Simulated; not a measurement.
**Monolayer of PtSe2, 3 atoms, biaxial strain +6.0 %**

Aim: the perfect cell at several levels of theory (PBEsol, HSE06 and r²SCAN), as the reference that defects and stacks are counted from.

Method: density functional theory, PAW datasets, plane waves.

### 1 The system as built

3 atoms (1 Pt, 2 Se); a = 3.922 Å, b = 3.922 Å, c = 18.000 Å, α = 90.00°, β = 90.00°, γ = 120.00°.

Steps to follow: (2) PBEsol relaxation at a 9×9×1 mesh, on 7 threads; (3) HSE06 single point at a 6×6×1 mesh, on 7 threads; (4) r²SCAN single point at a 6×6×1 mesh, on 7 threads.

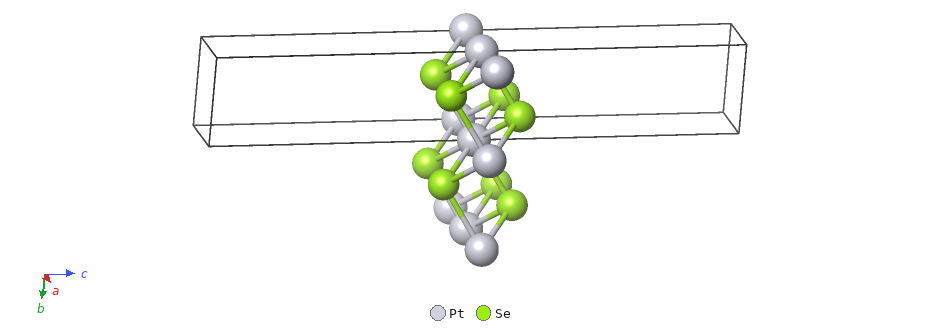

The starting cell, seen from the side, with c running across the picture (platinum light grey, selenium green). 2×2×1 cells are drawn. Atoms on faces are repeated.

Coordinates:

```
Pt Se
1.0
     3.92229    0.00000    0.00000
    -1.96114    3.39680    0.00000
     0.00000    0.00000   18.00000
Pt Se
1 2
Direct
  0.00000 0.00000 0.50000
  0.33333 0.66667 0.57198
  0.66667 0.33333 0.42802
```

### 2 Relaxation of the positions (PBEsol)

Contents of in.yaml:

```yaml
crystal:
  lattice:
    - [3.922287, 0.000000, 0.000000]
    - [-1.961144, 3.396800, 0.000000]
    - [0.000000, 0.000000, 18.000000]
  atoms:
    - { symbol: Pt, position: [0.000000, 0.000000, 0.500000] }
    - { symbol: Se, position: [0.333333, 0.666667, 0.571975] }
    - { symbol: Se, position: [0.666667, 0.333333, 0.428025] }
kpoints:
  mp_grid: { grid: [9, 9, 1] }
hamiltonian:
  xc: pbesol
scf:
  occupations: { method: fermi_dirac, width: 0.01 }
relax:
  f_tol: 0.03
  max_steps: 80
  escape_saddle: false
  adjacent_minimum: "off"
output:
  forces: true
  eigenvalues: true
  populations: true
```

Only the run's report was kept, not its log:

| item | value |
| --- | --- |
| plane waves | 4741 |
| k points | 12 |
| bands | 30 |
| electrons | 50 |
| SCF iterations of the last step | 5 |
| free energy (eV) | -23233.1050 |
| E at zero smearing (eV) | -23233.1050 |
| Fermi energy (eV) | -0.561 |
| largest force (eV/Å) | 0.001 on atom 2 |

It took 3 s on 7 threads, shared host; peak memory 0.82 GiB.

Recorded steps of the relaxation:

| accepted step | energy change (eV) | largest force component (eV/Å) | SCF cycles |
| --- | --- | --- | --- |
| 1 | 0.000 | 1.167 | 6 |
| 2 | -0.099 | 0.720 | 5 |
| 3 | -0.149 | 0.044 | 5 |
| 4 | -0.149 | 0.001 | 5 |

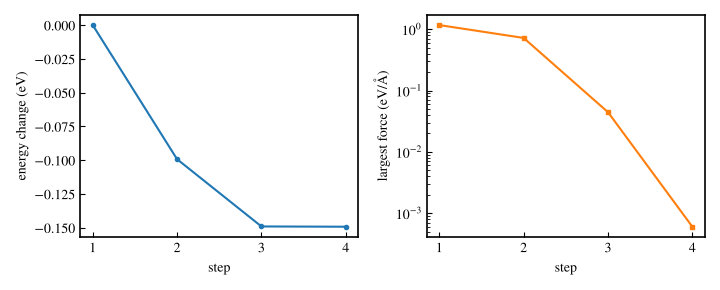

Energy and largest force component along the relaxation.

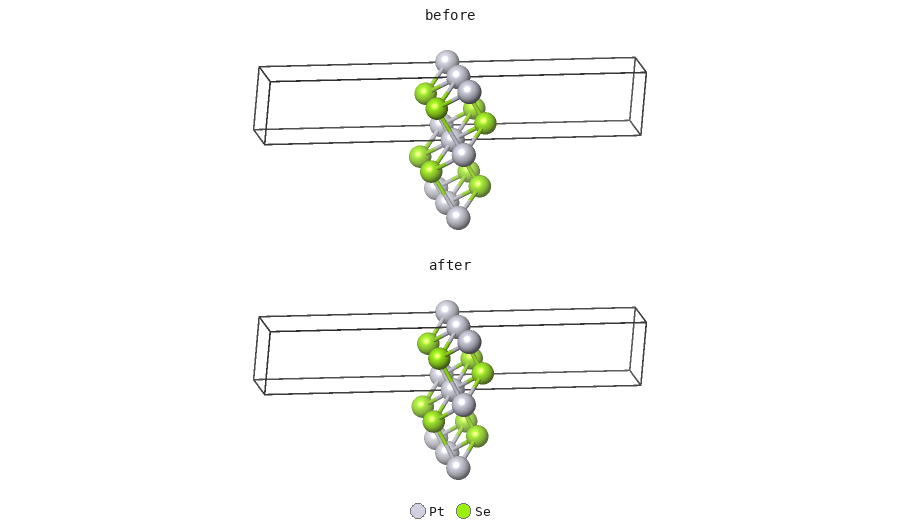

Before and after, at one scale. 2×2×1 cells are drawn.

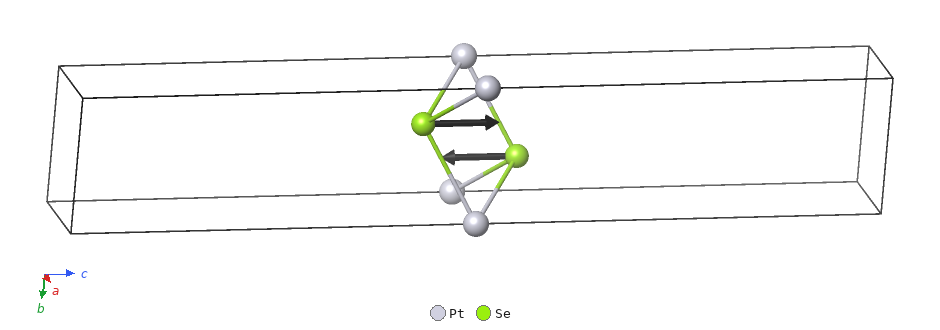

The relaxed cell; black arrows show the larger shifts of the atoms, drawn 14 times longer.

Top filled level -1.059 eV, lowest empty level -0.063 eV: 1.00 eV apart at a 9×9×1 mesh.

The top filled level lies 5.60 eV and the lowest empty level 4.60 eV below the vacuum level.

### 3 HSE06 single point

Contents of in.yaml:

```yaml
crystal:
  lattice:
    - [3.922287, 0.000000, 0.000000]
    - [-1.961144, 3.396800, 0.000000]
    - [0.000000, 0.000000, 18.000000]
  atoms:
    - { symbol: Pt, position: [0.000000, 0.000000, 0.500000] }
    - { symbol: Se, position: [0.333333, 0.666667, 0.565044] }
    - { symbol: Se, position: [0.666667, 0.333333, 0.434956] }
kpoints:
  mp_grid: { grid: [6, 6, 1] }
hamiltonian:
  xc: hse06
scf:
  occupations: { method: fermi_dirac, width: 0.01 }
output:
  forces: true
  eigenvalues: true
  populations: true
  eigenstates: { kpoints: [[0, 0, 0]], e_range: [-4.0, 4.0], localisation: true }
```

Only the run's report was kept, not its log:

| item | value |
| --- | --- |
| plane waves | 4741 |
| k points | 7 |
| bands | 30 |
| electrons | 50 |
| SCF iterations | 21 |
| outer exchange loops | 3 |
| free energy (eV) | -23467.3288 |
| E at zero smearing (eV) | -23467.3288 |
| Fermi energy (eV) | -0.580 |
| largest force (eV/Å) | 0.122 on atom 2 |

It took 23 s on 7 threads, shared host; peak memory 3.2 GiB.

At a 6×6×1 mesh the filled levels end at -1.493 eV and the empty ones begin at 0.334 eV, a spacing of 1.83 eV.

On these atoms HSE06 leaves forces up to 0.12 eV/Å (on Se2), as they were relaxed at another level of theory (and may have been on other k points).

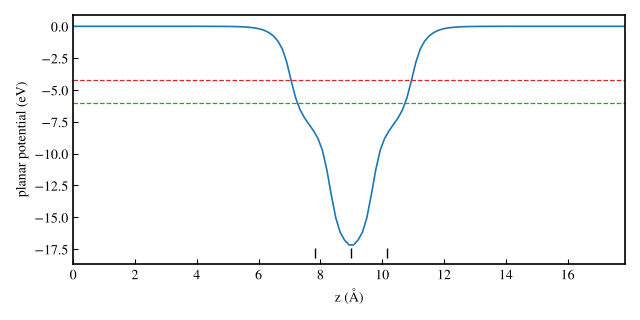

Planar mean of the electrostatic potential energy along c, from the vacuum level; ticks mark the atoms, dashed lines the top filled and lowest empty levels.

The top filled level lies 6.06 eV and the lowest empty level 4.23 eV below the vacuum level.

### 4 r²SCAN on the same atoms

Changes to in.yaml since step 3:

```diff
@@ -12,3 +12,3 @@
 hamiltonian:
-  xc: hse06
+  xc: r2scan
 scf:
```

Only the run's report was kept, not its log:

| item | value |
| --- | --- |
| plane waves | 6107 |
| k points | 7 |
| bands | 30 |
| electrons | 50 |
| SCF iterations | 7 |
| free energy (eV) | -23494.0976 |
| E at zero smearing (eV) | -23494.0976 |
| Fermi energy (eV) | -0.573 |
| largest force (eV/Å) | 0.356 on atom 2 |

Wall time 1.9 s (7 threads, shared host); peak memory 1.1 GiB.

Top filled level -1.290 eV, lowest empty level 0.144 eV: 1.43 eV apart at a 6×6×1 mesh.

On these atoms r²SCAN leaves forces up to 0.36 eV/Å (on Se2), as they were relaxed at another level of theory (and may have been on other k points).

The top filled level lies 5.85 eV and the lowest empty level 4.41 eV below the vacuum level.

### 5 Summary of results

| level | time | k points | top filled to lowest empty (eV) | top filled below vacuum (eV) | energy (eV/atom) |
| --- | --- | --- | --- | --- | --- |
| PBEsol, relaxation | 3 s (7 CPU threads) | 9×9×1 | 1.00 | 5.60 | -7744.3683 |
| HSE06 | 23 s (7 CPU threads) | 6×6×1 | 1.83 | 6.06 | -7822.4429 |
| r²SCAN | 1.9 s (7 CPU threads) | 6×6×1 | 1.43 | 5.85 | -7831.3659 |

```
     quantity                             value
   relaxation  4 recorded steps, 0.15 eV gained
largest shift     0.12 Å (Se2 and others alike)
```

Relaxation gains 0.15 eV, with shifts up to 0.12 Å (Se2 and others alike). At the same k points, r²SCAN gives a spacing 0.39 eV smaller than the 1.83 eV of HSE06. The relaxation ran on other k points, so part of any difference from the later rows can come from the mesh. Spin–orbit coupling is left out, which matters for the band edges of the heavier elements here.
